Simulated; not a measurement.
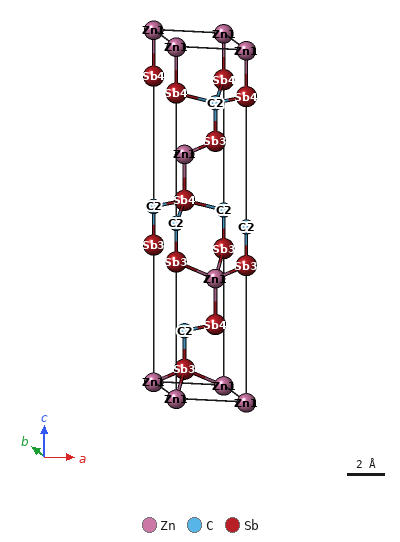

The structure (ball-and-stick view of the cell 3 times as large as that of the calculation, set on its symmetry axes, seen at an oblique angle; atoms are numbered from 1 in the order of the input). Near neighbours in the crystal (not all of them lie inside the picture): Zn has 4 Sb at 2.53 to 2.60 Å; C has 4 Sb at 2.18 to 2.38 Å; Sb has 1 C at 2.18 Å and 3 Zn at 2.53 Å; Sb has 3 C at 2.38 Å and 1 Zn at 2.60 Å.

## Run report: ZnSb2C, single-point calculation

The run: single-point calculation of ZnSb2C (R3m, 4 atoms in the cell). Method and program: DFT, PBE, plane waves, PAW, no spin polarisation.

The structure was built on a prototype by a generator; it need not be a known phase. The geometry comes from this level: r2SCAN. It belongs to a series of runs on one base structure; here: scf.occupations = fermi_dirac 0.001. Figures and captions count atoms from 1; the log counts them from 0 in places.

Input file
```yaml
crystal:
  lattice:
    - [1.9621308821, 1.1328367929, 6.6414185448]
    - [-1.9621308821, 1.1328367929, 6.6414185448]
    - [0.0, -2.2656735859, 6.6414185448]
  atoms:
    - { symbol: Zn, position: [0.9977129339, -0.0022870661, -0.0022870661] }
    - { symbol: C, position: [0.4971966262, 0.4971966262, 0.4971966262] }
    - { symbol: Sb, position: [0.3876961052, 0.3876961052, 0.3876961052] }
    - { symbol: Sb, position: [0.8673943347, 0.8673943347, 0.8673943347] }
kpoints:
  mp_grid: { grid: [6, 6, 6] }
hamiltonian:
  xc: pbe
scf:
  occupations: { method: fermi_dirac, width: 0.001 }
  n_extra_bands: 5
output:
  forces: true
  stress: true
  eigenvalues: true
```

Hardware: 4 threads of AMD EPYC (Zen 3), 189 GiB of memory available, shared host.

Launched with:
```bash
dft run input.yaml --threads 4 --pin off --max-ram 3686MiB --backend cpu --events-out ev --progress --plain --runs-dir out
```

The program's output
```
basis.fft_grid_basis auto: the FFT boxes are laid along the combinations [[1, 0, -1], [0, 1, -1], [0, 0, 1]] of the cell's own vectors, 3.924, 3.924 and 7.017 Å long. The dense box has 27×27×48 points. Along the cell's own vectors, as sized, it would have 48×48×48, 3.16 times as many. Of the 6 symmetry operations that the crystal satisfies within crystal.symmetry.tolerance (time reversal apart; of a slab, those that keep its plane) the dense box along the cell's own vectors carries 6, and the one as laid loses 4 of those. basis.fft_grid_basis: typed keeps the cell's own vectors: state it where this run's energies or levels are differenced outside the engine with another run's, or held beside a run that keeps those vectors.
scf.n_extra_bands = 5 over 23 filled bands (N_el = 46.0): the run solves 28 bands
Engine: dft, x86_64-unknown-linux-gnu
Pseudopotentials: kind: paw
Pseudopotential: Zn, paw, valence charge 12, recommended cutoff 420 eV (normal), Zn.paw
Pseudopotential: C, paw, valence charge 4, recommended cutoff 420 eV (normal), C.paw
Pseudopotential: Sb, paw, valence charge 15, recommended cutoff 420 eV (normal), Sb.paw
Functional definition: PBE
  parameter kappa = 0.804
  parameter beta = 0.06672455060314922
  exchange = pbe_x(kappa = kappa, mu = beta*pi^2/3)
  correlation = pbe_c(beta = beta)
Crystal: 4 atoms, lattice volume = 88.574 Å³
Basis set: ecut = 420 eV, 1745 PW (Γ), FFT grids on a1−a3, a2−a3, a3, exchange–correlation on 54×54×96 points (8 copies of the dense FFT grid, shifted against one another)
Bands: 28, of which v1, the nominal top of the filled ones, is band 23 counted from 1 (22 counted from 0)
Symmetry: 6 space group operations
Space group: R3m (ITA 160), of the structure as read, at distance tolerance 4.5e-5 Å
k-points: 32 of 216 (time reversal used)
Non-local potential: Zn, projectors of the file, l = 0: 2, l = 1: 2, l = 2: 3, l = 3: 1
Non-local potential: C, projectors of the file, l = 0: 2, l = 1: 2, l = 2: 1
Non-local potential: Sb, projectors of the file, l = 0: 2, l = 1: 2, l = 2: 2, l = 3: 2
PAW form: soft (Blöchl's): semilocal exchange-correlation on the pseudo side does not see the compensation charge
PAW one-centre angular grid: Zn, 590 points (default); XC on 64 Gauss nodes
PAW one-centre angular grid: C, 110 points (default); XC on 64 Gauss nodes
PAW one-centre angular grid: Sb, 590 points (default); XC on 64 Gauss nodes
Initial density: superposition of atomic densities (neutral atoms: chi_scale 0, normalization atom), corrected by the library's trained network
Initial wavefunctions: pseudopotential atomic-orbital guess
Functional: x = pbe(κ = 0.804, μ = 0.2195149727645171), c = pbe(β = 0.06672455060314922)
SCF iter   1: F=—  HF=-16535.717522 eV  |F-HF|=—  |Δ(HF+E_count)|=         —  Δρ=4.01e-3  dr2=3.20e-2  ethr=1.77e-3  ⟨swp⟩=6.8  Hψ=4263  notcnv=0
preconditioner: auto → LDOS  [insulator: Δε(μ)=0.080 eV  Ē_g=9.142 eV  σ=0.001 eV  W_gap=0.54  n_scr=28 (ndim 8)  ℏωp=20.1 eV  f_vac=0.020  D(μ)=15.81/eV (n_scr^D=282)  ε∞_Penn≈5.8  β→1.0]
SCF iter   2: F=—  HF=-16535.714551 eV  |F-HF|=—  |Δ(HF+E_count)|=   2.97e-3  Δρ=3.89e-3  dr2=1.22e-2  ethr=6.97e-5  ⟨swp⟩=4.0  Hψ=2119  notcnv=0  defer=27
SCF iter   3: F=—  HF=-16535.712343 eV  |F-HF|=—  |Δ(HF+E_count)|=   2.21e-3  Δρ=2.26e-3  dr2=6.97e-3  ethr=2.64e-5  ⟨swp⟩=3.0  Hψ=1752  notcnv=0  defer=27
SCF iter   4: F=—  HF=-16535.711832 eV  |F-HF|=—  |Δ(HF+E_count)|=   5.10e-4  Δρ=1.63e-3  dr2=4.85e-3  ethr=1.51e-5  ⟨swp⟩=2.0  Hψ=1331  notcnv=0  defer=27
SCF iter   5: F=—  HF=-16535.711541 eV  |F-HF|=—  |Δ(HF+E_count)|=   2.91e-4  Δρ=1.35e-3  dr2=2.82e-3  ethr=1.06e-5  ⟨swp⟩=2.0  Hψ=999  notcnv=0  defer=27
SCF iter   6: F=—  HF=-16535.711416 eV  |F-HF|=—  |Δ(HF+E_count)|=   1.25e-4  Δρ=1.00e-3  dr2=1.53e-3  ethr=6.13e-6  ⟨swp⟩=2.0  Hψ=1005  notcnv=0  defer=27
SCF iter   7: F=—  HF=-16535.711246 eV  |F-HF|=—  |Δ(HF+E_count)|=   1.70e-4  Δρ=6.72e-4  dr2=6.08e-4  ethr=3.33e-6  ⟨swp⟩=2.0  Hψ=1056  notcnv=0  defer=27
SCF iter   8: F=—  HF=-16535.711206 eV  |F-HF|=—  |Δ(HF+E_count)|=   4.03e-5  Δρ=3.23e-4  dr2=1.27e-4  ethr=1.32e-6  ⟨swp⟩=2.0  Hψ=1156  notcnv=0  defer=27
SCF iter   9: F=—  HF=-16535.711210 eV  |F-HF|=—  |Δ(HF+E_count)|=   3.56e-6  Δρ=1.54e-4  dr2=3.53e-5  ethr=2.76e-7  ⟨swp⟩=2.2  Hψ=1611  notcnv=0  defer=27
SCF iter  10: F=—  HF=-16535.711214 eV  |F-HF|=—  |Δ(HF+E_count)|=   4.40e-6  Δρ=5.55e-5  dr2=7.42e-6  ethr=7.68e-8  ⟨swp⟩=2.2  Hψ=1620  notcnv=0  defer=27
SCF iter  11: F=—  HF=-16535.711216 eV  |F-HF|=—  |Δ(HF+E_count)|=   1.67e-6  Δρ=2.62e-5  dr2=1.20e-6  ethr=1.61e-8  ⟨swp⟩=2.2  Hψ=1619  notcnv=0  defer=27
SCF iter  12: F=—  HF=-16535.711216 eV  |F-HF|=—  |Δ(HF+E_count)|=   2.55e-7  Δρ=1.66e-5  dr2=6.67e-7  ethr=2.62e-9  ⟨swp⟩=2.0  Hψ=1522  notcnv=0  defer=27
SCF iter  13: F=—  HF=-16535.711216 eV  |F-HF|=—  |Δ(HF+E_count)|=   2.62e-9  Δρ=1.43e-5  dr2=4.01e-7  ethr=1.45e-9  ⟨swp⟩=2.0  Hψ=1083  notcnv=0  defer=27
SCF iter  14: F=—  HF=-16535.711216 eV  |F-HF|=—  |Δ(HF+E_count)|=   4.40e-8  Δρ=6.66e-6  dr2=1.87e-7  ethr=8.71e-10  ⟨swp⟩=2.0  Hψ=1114  notcnv=0  defer=27
SCF iter  15: F=-16535.711216 eV  HF=-16535.711216 eV  |F-HF|=3.44e-8  |Δ(HF+E_count)|=   1.10e-8  Δρ=4.98e-6  dr2=6.17e-8  ethr=2.17e-10  ⟨swp⟩=8.6  Hψ=3347  notcnv=0
SCF 1 converged in 15 iterations: F = -16535.711216 eV  dr2 = 6.17e-8
  greatest PAW one-centre occupation: 0.996 electrons in one spin orbital (limit 2), on the Sb atom at site 3 (counted from 0), in its partial waves of l = 2
```

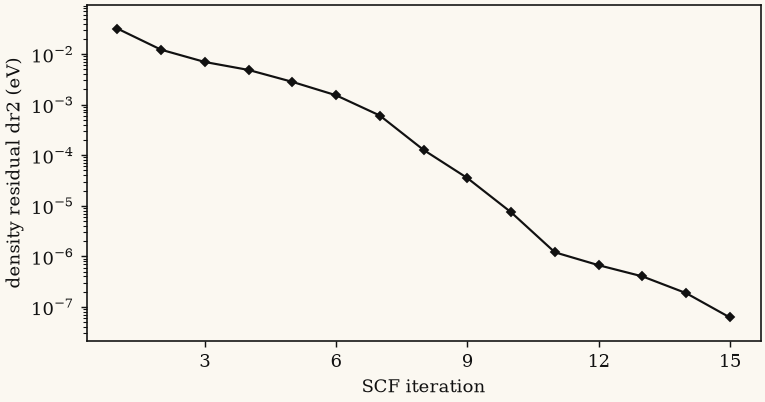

Convergence of the self-consistent field: density residual dr2 against the SCF iteration. The residual falls at every step.

```
SCF converged after 15 iterations
Free energy (F): -16535.711216 eV
Harris-Foulkes:  -16535.711216 eV  (|F-HF|=3.44e-8)
Internal energy: -16535.711174 eV  (E = F + TS)
E sigma→0 (E₀):  -16535.711195 eV
Entropy (-TS):   -0.000041 eV (-0.010 meV/atom)
Fermi energy:    9.123222 eV
--- Per-component energies (eV) ---
  E_band       = -327.762288
  E_kinetic    = 628.057440
  E_local      = -5287.517126  (includes V_loc(G=0)·N_el)
  E_nonlocal   = 1363.552170
  E_hartree    = 2329.426872
  E_xc         = -461.265681
  E_vxc        = -302.865456  (∫ρ·V_xc dr)
  E_paw        = -11074.794762  (= ΣΔE_a)
  E_vpaw       = -1387.838207  (= ΣTr[D̂ρ^β])
  E_aug_tail   = -0.000367  (compensation charges beyond the density's cutoff)
  E_ewald      = -4033.169722
  E_smearing   = -0.000041  (= −TS)
  E_closure    = 0.000000  (closes the sum)
  Σ components = -16535.711216   (vs F -16535.711216, Δ=0.00e0)
--- Forces (eV/Å), atoms counted from 1 ---
  atom   1  Zn     0.00000000     0.00000000    -0.12686591
  atom   2  C      0.00000000    -0.00000000     0.02963030
  atom   3  Sb     0.00000000    -0.00000000     0.11359215
  atom   4  Sb     0.00000000     0.00000000    -0.01636080
  max |Σ_I F_I| component: 4.26e-6 eV/Å
--- Stress (GPa, compression-positive) ---
        1.274700       0.000000       0.000000
        0.000000       1.274700      -0.000000
        0.000000      -0.000000       2.567101
  P = ⅓ Tr σ = 1.7055 GPa (17.055 kbar)
--- Band table (eV; the first three rows and the last of 32) ---
  k-point 0: bands = ["-20.5112", "-20.5112", "-20.4356", "-20.4355", "-20.4355", "-19.7123", "-19.6856", "-19.6856", "-19.6472", "-19.6472", "-4.4530", "-1.2710", "1.3251", "1.6339", "1.6339", "1.7557", "1.8095", "1.8095", "6.5531", "6.5531", "6.8929", "8.4436", "10.7268", "10.7268", "11.5062", "11.5459", "11.5459", "13.4819"]
  k-point 1: bands = ["-20.5117", "-20.5073", "-20.4372", "-20.4359", "-20.4331", "-19.7104", "-19.6868", "-19.6852", "-19.6474", "-19.6441", "-4.1732", "-1.0551", "1.2810", "1.6517", "1.6518", "1.7611", "1.8109", "1.8797", "4.8049", "6.2002", "7.6057", "8.4506", "9.0213", "9.8886", "11.1455", "11.9345", "12.3205", "13.4824"]
  k-point 2: bands = ["-20.5129", "-20.4995", "-20.4402", "-20.4367", "-20.4282", "-19.7069", "-19.6891", "-19.6847", "-19.6475", "-19.6377", "-3.4144", "-0.6543", "0.7712", "1.6663", "1.6735", "1.8284", "1.8298", "2.0169", "4.1625", "5.6458", "5.6976", "6.7554", "8.9048", "9.3171", "11.5324", "12.5066", "13.1724", "13.4286"]
  k-point 31: bands = ["-20.5112", "-20.5112", "-20.4356", "-20.4355", "-20.4355", "-19.7123", "-19.6856", "-19.6856", "-19.6472", "-19.6472", "-4.3349", "-1.8646", "1.3743", "1.6320", "1.6320", "1.8101", "1.8101", "3.4132", "5.2169", "6.5959", "6.5959", "7.8886", "10.2247", "10.2247", "11.9784", "12.0919", "12.0919", "14.0827"]
```

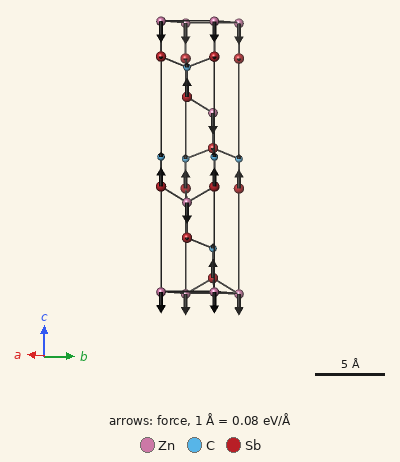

Forces on the atoms as black arrows (ball-and-stick view of the cell 3 times as large as that of the calculation, set on its symmetry axes, seen at an oblique angle). The largest act on Zn1 (0.13 eV/Å); Sb3 (0.11 eV/Å). Atoms are counted from 1 in the order of the input and aren't labelled in the picture. The geometry is not a stationary point of this energy.

Key numbers

| quantity | value |
| --- | --- |
| outcome | converged |
| space group (tolerance 0.01 Å) | R3m (160) |
| electrons treated | 46 |
| free energy | −16535.7112 eV |
| Fermi energy | 9.123 eV |
| band gap | none (metallic) |
| pressure | 1.71 GPa |
| largest force (length of the vector) | 0.127 eV/Å |
| wall time | 18 s (CPU time 28 s) |
| peak memory | 0.42 GiB |

Settings chosen away from the usual ones: scf.occupations = fermi_dirac 0.001.
